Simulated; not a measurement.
# Structure of BiH₃

BiH₃ (space group Pm3̄m, No. 221); a = 4.163 Å. This is the relaxed structure, by PBEsol.

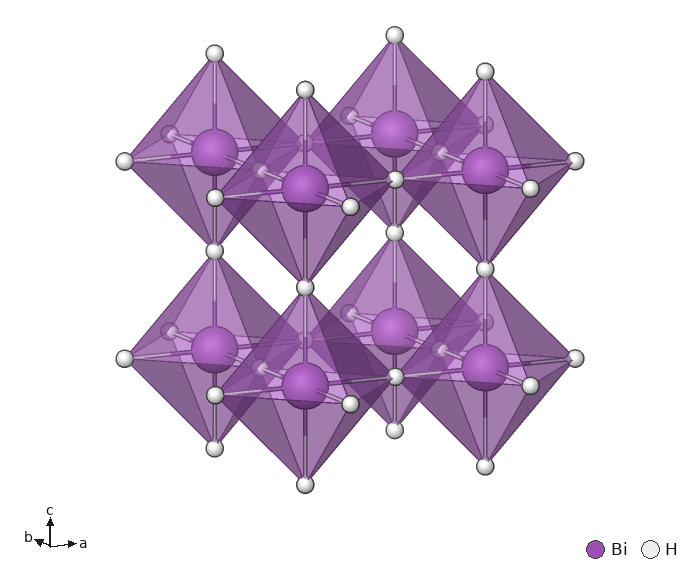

The Bi atoms sit inside the shaded polyhedra. The frame is the conventional cell. Atoms beyond the cell are drawn where they complete the neighbours of those inside.

Each Bi has six H neighbours, 2.08 Å away, at the corners of a regular octahedron. The BiH₆ octahedra share corners with one another. Each H is bound to two Bi. The bonds link all atoms into one three-dimensional net.

With 1 formula unit in a cell of 72.1 Å³ the density is 4.88 g/cm³. The structure was constructed for the calculation and doesn't come from an experiment.

Run time: 4.9 s on 4 threads of Arm Neoverse V2, shared host (cell relaxation, PBEsol, BiH3, 4 atoms, k-mesh 12×12×12, cutoff 420 eV).
